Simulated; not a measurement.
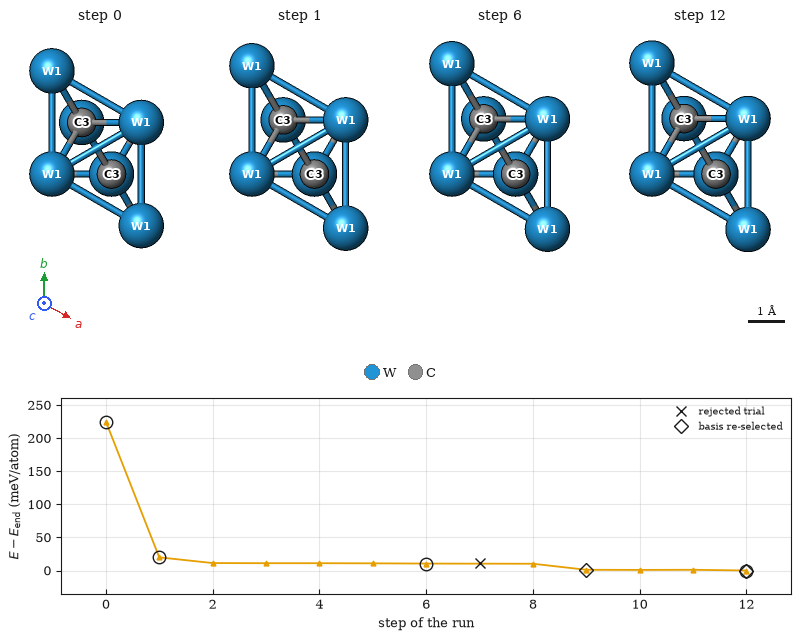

Frames of a relaxation of a crystal of WC2 (built on the cadmium chloride_166 type) (coarse preliminary run), marked on the history of the run. Style: ball-and-stick. Shown: the conventional cell (3 times the calculation's cell), along the c axis. Lengths and directions refer to the drawn axes.

Case: cadmium chloride type (R-3m, No. 166).

Level of theory: DFT PBE, scalar-relativistic, plane waves, PAW. Set-up: plane-wave cutoff 420 eV; k-point mesh 9 × 9 × 9; occupations gaussian; smearing width 0.1 eV; no spin polarisation; cell and atoms relaxed; force threshold 0.04 eV/Å; at most 70 steps.

### What happens along the run?

After 9 accepted moves (12 points after the start) the energy has fallen by 225 meV per atom. Largest force component: 2.3 eV/Å at the start, 0.015 eV/Å at the end. The pressure goes from 44.22 to 0.21 GPa. The line search rejected the trial step at point 7 of the run, counted from 0. The SCF was repeated twice at an unchanged geometry on a basis and grid sized afresh for the cell, which shifted the energy by 9.1 meV per atom at most. The largest moves relative to the cell, 0.12 Å, are those of C atoms. W stays in place. The volume changes by +24.2 %, with a = b 2.910 → 3.131 Å (+7.6 %), c 13.183 → 14.143 Å (+7.3 %). Among the contacts that change: W–W 2.910 → 3.131 Å, C–W 2.007 → 2.093 Å. Among the angles between lasting bonds that change: W–C–W 92.9° → 96.8°. The space group stays R-3m (No. 166). Energy changes below include the shifts from bases selected anew. From step 0 to 1: volume +10.5 %, energy −205 meV per atom. From step 1 to 6: C atoms move most (0.04 Å), volume +5.4 %, energy −9.4 meV per atom. From step 6 to 12: C atoms move most (0.09 Å), volume +6.6 %, energy −10.5 meV per atom.

The PBE cell relaxation behind this (3 atoms in its input) took 76 s (wall time) on one thread (processor not recorded). Command: `dft run input.yaml --threads 1 --pin off --max-ram 2560MiB --backend cpu --events-out ev --progress --plain --runs-dir out`. The program was a development build.
